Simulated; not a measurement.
**Geometry relaxation, with input and output: C2H2ClSi**

System: C2H2ClSi, multiplicity 2.
Method: PBE0/def2-SVP, UKS.

Figures and captions count atoms from 1; the log counts them from 0 in places.

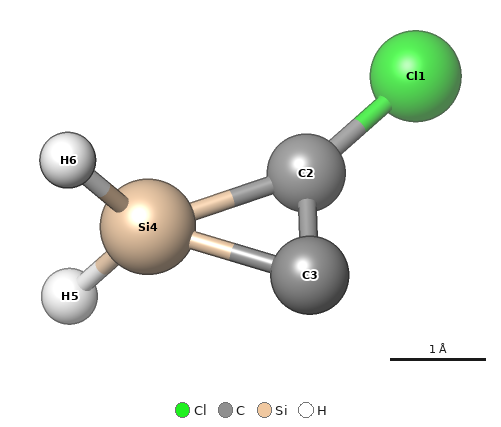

The starting structure (ball-and-stick view, seen at a tilt; atoms are numbered from 1 in the order of the input). Bond lengths as drawn: C–C 1.33 Å, C–Cl 1.70 Å, C–Si 1.80 to 1.82 Å and H–Si 1.48 Å.

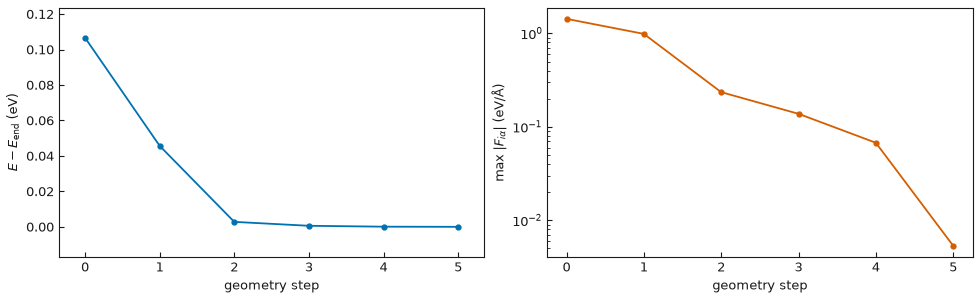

Progress of the relaxation, step by step (the first geometry is step 0 here and step 1 in the log).

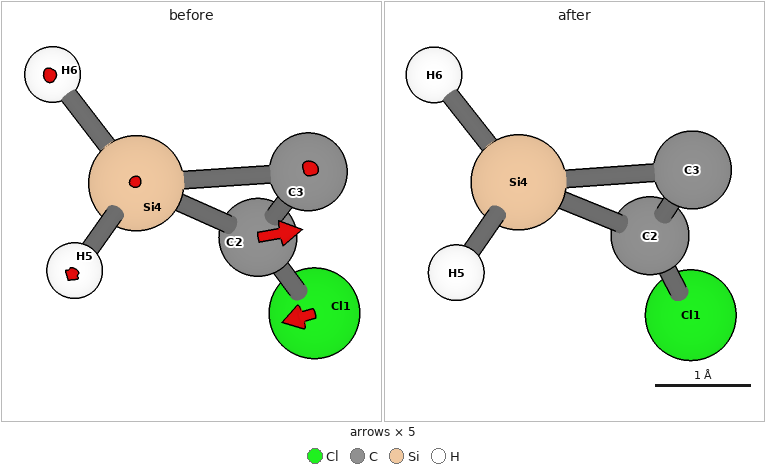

Before (left) and after (right) the relaxation, at one scale (ball-and-stick view, seen at a tilt). The red arrows give the displacements, magnified 5 times. Over 5 geometry steps the energy falls by 0.107 eV. Largest force component: 1.4 eV/Å at the start, 0.0053 eV/Å at the end. C2 moves most after the best rigid fit: 0.098 Å. By element the largest moves are C 0.098 Å, Cl 0.076 Å, H 0.029 Å, Si 0.020 Å. Among the contacts that change: C2–Si4 1.804 → 1.879 Å, C3–Si4 1.819 → 1.838 Å, C2–C3 1.327 → 1.312 Å, Cl1–C2 1.700 → 1.692 Å. Among the angles that change: Cl1–C2–C3 135.8° → 145.3°, Cl1–C2–Si4 155.1° → 147.1°, C2–C3–Si4 67.9° → 71.0°. (Atoms are counted from 1 in the order of the input.)

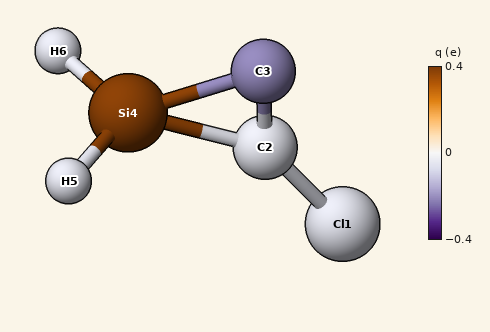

Mulliken charges, as the colour of each atom (ball-and-stick view, seen at a tilt; atoms are numbered from 1 in the order of the input). By element: Cl −0.04, C −0.21 to −0.04, Si +0.38 and H −0.05 e.

The input and output of the run follow.

**Input**
```yaml
crystal:
  periodic: [false, false, false]
  atoms:
    - {symbol: Cl, position_ang: [-1.169200, -2.293300, 0.411500]}
    - {symbol: C, position_ang: [-0.358000, -0.819900, 0.163200]}
    - {symbol: C, position_ang: [0.836800, -0.330000, 0.466700]}
    - {symbol: Si, position_ang: [-0.185900, 0.871600, -0.438900]}
    - {symbol: H, position_ang: [-0.837800, 2.011300, 0.248800]}
    - {symbol: H, position_ang: [0.047800, 1.166200, -1.872600]}
basis:
  gaussian:
    orbitals: def2-SVP
magnetization:
  spin_polarized: true
  initial_magnetization: 1
hamiltonian:
  xc: {name: PBE0}
relax: {}
```

Launch command:
```bash
dft run run.yaml --threads 1 --pin off --max-ram 3480MiB --events-out events.jsonl --progress --plain --runs-dir runs
```

**The program's output**
```
The last accepted step is kept in runs//last_step.txt (removed where the run ends without a failure and the disk answers)
Functional definition: PBE0
  name "PBE0"
  parameter a = 0.25
  parameter kappa = 0.804
  parameter beta = 0.06672455060314922
  exchange = (1 - a)*pbe_x(kappa = kappa, mu = beta*pi^2/3) + a*exact_x
  correlation = pbe_c(beta = beta)
784 factors; integrals over basis functions are off by at most 3.9e-4 eV
mean field evaluation 1: about -22479.6722 eV, gradient 2.9e1 eV
mean field evaluation 2: about -22472.2936 eV, gradient 4.4e1 eV
mean field evaluation 4: about -22484.3428 eV, gradient 6.0e0 eV
mean field evaluation 8: about -22484.5404 eV, gradient 1.8e-1 eV
mean field evaluation 16: about -22484.5412 eV, gradient 2.2e-4 eV
mean field -22484.54119298 eV, -826.2916482727 hartree, gradient 6.5e-6 eV, S^2 0.759180; 0 other end points of the search recorded, 0 dependent functions left out
the calculation of the forces begins
reference -22484.54121406 eV, -826.2916490474 hartree; 23, 22 occupied and 51, 52 virtual orbitals, 784 factors
relax step   1: F+E_penalty+E_count = -22484.54119298 eV  Δ(F+E_penalty+E_count) = +0.000e0 eV  max|allowed force component| = 1.431e0 eV/Å  Δτ_max = 0.0000 Å  (35 SCF iters, accepted)
these checks for a lower state are left out or cut short: starts, cluster_reference, orbital_swaps, neighbouring_geometries, increment
784 factors; integrals over basis functions are off by at most 4.0e-4 eV
mean field -22484.60215768 eV, -826.2938886839 hartree, gradient 2.4e-5 eV, S^2 0.758921; 0 other end points of the search recorded, 0 dependent functions left out
the calculation of the forces begins
reference -22484.60217878 eV, -826.2938894595 hartree; 23, 22 occupied and 51, 52 virtual orbitals, 784 factors
relax step   2: F+E_penalty+E_count = -22484.60215768 eV  Δ(F+E_penalty+E_count) = -6.096e-2 eV  max|allowed force component| = 9.879e-1 eV/Å  Δτ_max = 0.0324 Å  (38 SCF iters, accepted)
these checks for a lower state are left out or cut short: starts, cluster_reference, orbital_swaps, neighbouring_geometries, increment
784 factors; integrals over basis functions are off by at most 4.3e-4 eV
mean field evaluation 32: about -22484.6449 eV, gradient 1.0e-1 eV
mean field -22484.64505058 eV, -826.2954649691 hartree, gradient 1.9e-5 eV, S^2 0.759252; 0 other end points of the search recorded, 0 dependent functions left out
the calculation of the forces begins
reference -22484.64507165 eV, -826.2954657433 hartree; 23, 22 occupied and 51, 52 virtual orbitals, 784 factors
relax step   3: F+E_penalty+E_count = -22484.64505058 eV  Δ(F+E_penalty+E_count) = -4.289e-2 eV  max|allowed force component| = 2.352e-1 eV/Å  Δτ_max = 0.0525 Å  (39 SCF iters, accepted)
these checks for a lower state are left out or cut short: starts, cluster_reference, orbital_swaps, neighbouring_geometries, increment
784 factors; integrals over basis functions are off by at most 4.2e-4 eV
mean field -22484.64726232 eV, -826.2955462488 hartree, gradient 1.9e-5 eV, S^2 0.759319; 0 other end points of the search recorded, 0 dependent functions left out
the calculation of the forces begins
reference -22484.64728337 eV, -826.2955470226 hartree; 23, 22 occupied and 51, 52 virtual orbitals, 784 factors
relax step   4: F+E_penalty+E_count = -22484.64726232 eV  Δ(F+E_penalty+E_count) = -2.212e-3 eV  max|allowed force component| = 1.379e-1 eV/Å  Δτ_max = 0.0172 Å  (38 SCF iters, accepted)
these checks for a lower state are left out or cut short: starts, cluster_reference, orbital_swaps, neighbouring_geometries, increment
784 factors; integrals over basis functions are off by at most 4.3e-4 eV
mean field -22484.64776613 eV, -826.2955647636 hartree, gradient 1.5e-5 eV, S^2 0.759398; 0 other end points of the search recorded, 0 dependent functions left out
the calculation of the forces begins
reference -22484.64778717 eV, -826.2955655369 hartree; 23, 22 occupied and 51, 52 virtual orbitals, 784 factors
relax step   5: F+E_penalty+E_count = -22484.64776613 eV  Δ(F+E_penalty+E_count) = -5.038e-4 eV  max|allowed force component| = 6.758e-2 eV/Å  Δτ_max = 0.0054 Å  (33 SCF iters, accepted)
these checks for a lower state are left out or cut short: starts, cluster_reference, orbital_swaps, neighbouring_geometries, increment
784 factors; integrals over basis functions are off by at most 4.3e-4 eV
mean field -22484.64784868 eV, -826.2955677973 hartree, gradient 2.0e-5 eV, S^2 0.759382; 0 other end points of the search recorded, 0 dependent functions left out
the calculation of the forces begins
reference -22484.64786972 eV, -826.2955685706 hartree; 23, 22 occupied and 51, 52 virtual orbitals, 784 factors
relax step   6: F+E_penalty+E_count = -22484.64784868 eV  Δ(F+E_penalty+E_count) = -8.255e-5 eV  max|allowed force component| = 5.346e-3 eV/Å  Δτ_max = 0.0019 Å  (31 SCF iters, accepted)
784 factors; integrals over basis functions are off by at most 4.3e-4 eV
mean field evaluation 64: about -22484.6443 eV, gradient 5.0e-1 eV
mean field -22484.64784868 eV, -826.2955677973 hartree, gradient 2.0e-5 eV, S^2 0.759382; 1 other end points of the search recorded, 0 dependent functions left out
the calculation of the forces begins
reference -22484.64786972 eV, -826.2955685706 hartree; 23, 22 occupied and 51, 52 virtual orbitals, 784 factors
Total energy: -22484.64786972 eV, -826.2955685706 hartree
Atom 0 at    -1.230321    -2.266174     0.375179 Å, force     0.000244     0.000553    -0.000118 eV/Å
Atom 1 at    -0.289339    -0.869836     0.211699 Å, force    -0.003089    -0.000150    -0.001234 eV/Å
Atom 2 at     0.869472    -0.313810     0.473924 Å, force     0.005346    -0.000242     0.002329 eV/Å
Atom 3 at    -0.175972     0.888627    -0.441535 Å, force    -0.003255    -0.001897    -0.000598 eV/Å
Atom 4 at    -0.866708     2.009795     0.249641 Å, force     0.001127     0.000153    -0.001986 eV/Å
Atom 5 at     0.026568     1.157297    -1.890208 Å, force    -0.000374     0.001582     0.001606 eV/Å
Dipole moment:    -0.213724     0.239263    -0.184539 e Å
```

**Trajectory as extended XYZ (Å, eV, eV/Å), 6 frames, from step=1 to step=6**
```
6
Properties=species:S:1:pos:R:3:forces:R:3 step=1 energy=-22484.54119
Cl   -1.1692   -2.2933    0.4115   -0.3781   0.0523  -0.1785
C    -0.3580   -0.8199    0.1632    0.9407  -1.4309   0.9623
C     0.8368   -0.3300    0.4667   -0.5320  -0.0111  -0.2174
Si   -0.1859    0.8716   -0.4389    0.0986   1.2403  -0.4533
H    -0.8378    2.0113    0.2488   -0.0980   0.1068   0.0234
H     0.0478    1.1662   -1.8726   -0.0312   0.0427  -0.1364
6
Properties=species:S:1:pos:R:3:forces:R:3 step=2 energy=-22484.60216
Cl   -1.1902   -2.2935    0.4028   -0.1934   0.1571  -0.1433
C    -0.3362   -0.8376    0.1793    0.4777  -0.9879   0.5930
C     0.8473   -0.3328    0.4723   -0.2400   0.0775  -0.1311
Si   -0.1712    0.8801   -0.4361   -0.0444   0.7643  -0.3231
H    -0.8508    2.0174    0.2410   -0.0087   0.0029   0.0231
H     0.0348    1.1723   -1.8805    0.0088  -0.0138  -0.0186
6
Properties=species:S:1:pos:R:3:forces:R:3 step=3 energy=-22484.64505
Cl   -1.2239   -2.2844    0.3851    0.0978   0.2352  -0.0528
C    -0.3001   -0.8653    0.2054    0.0189  -0.2240   0.0970
C     0.8626   -0.3146    0.4714   -0.0771  -0.0382  -0.0168
Si   -0.1759    0.8914   -0.4426   -0.0377   0.0537  -0.0371
H    -0.8621    2.0165    0.2517    0.0145  -0.0281  -0.0320
H     0.0330    1.1623   -1.8923   -0.0164   0.0014   0.0418
6
Properties=species:S:1:pos:R:3:forces:R:3 step=4 energy=-22484.64726
Cl   -1.2315   -2.2714    0.3768    0.0754   0.1195  -0.0162
C    -0.2889   -0.8693    0.2117   -0.1379  -0.1371  -0.0028
C     0.8697   -0.3163    0.4750    0.0577   0.0507   0.0038
Si   -0.1735    0.8894   -0.4408   -0.0134  -0.0119  -0.0008
H    -0.8667    2.0121    0.2456    0.0064  -0.0079   0.0146
H     0.0246    1.1615   -1.8895    0.0119  -0.0132   0.0014
6
Properties=species:S:1:pos:R:3:forces:R:3 step=5 energy=-22484.64777
Cl   -1.2288   -2.2669    0.3761   -0.0314  -0.0382   0.0021
C    -0.2908   -0.8711    0.2116    0.0676   0.0652   0.0022
C     0.8688   -0.3146    0.4740   -0.0371  -0.0096  -0.0116
Si   -0.1765    0.8883   -0.4416    0.0001  -0.0065   0.0026
H    -0.8660    2.0111    0.2488    0.0019  -0.0069  -0.0012
H     0.0269    1.1590   -1.8902   -0.0011  -0.0040   0.0059
6
Properties=species:S:1:pos:R:3:forces:R:3 step=6 energy=-22484.64785
Cl   -1.2303   -2.2662    0.3752    0.0002   0.0006  -0.0001
C    -0.2893   -0.8698    0.2117   -0.0031  -0.0001  -0.0012
C     0.8695   -0.3138    0.4739    0.0053  -0.0002   0.0023
Si   -0.1760    0.8886   -0.4415   -0.0033  -0.0019  -0.0006
H    -0.8667    2.0098    0.2496    0.0011   0.0002  -0.0020
H     0.0266    1.1573   -1.8902   -0.0004   0.0016   0.0016
```

**Results in brief**

- outcome: converged
- total energy: −826.295569 hartree
- basis functions: 74
- largest force: 0.006 eV/Å
- ⟨S²⟩: 0.759
- SCF solution under orbital rotations: stable
- dipole moment: 1.78 D
- hardware: 1 thread of Arm Neoverse V2, 24 GiB of memory available, shared host
- wall time: 30 s
- peak memory: 0.18 GiB
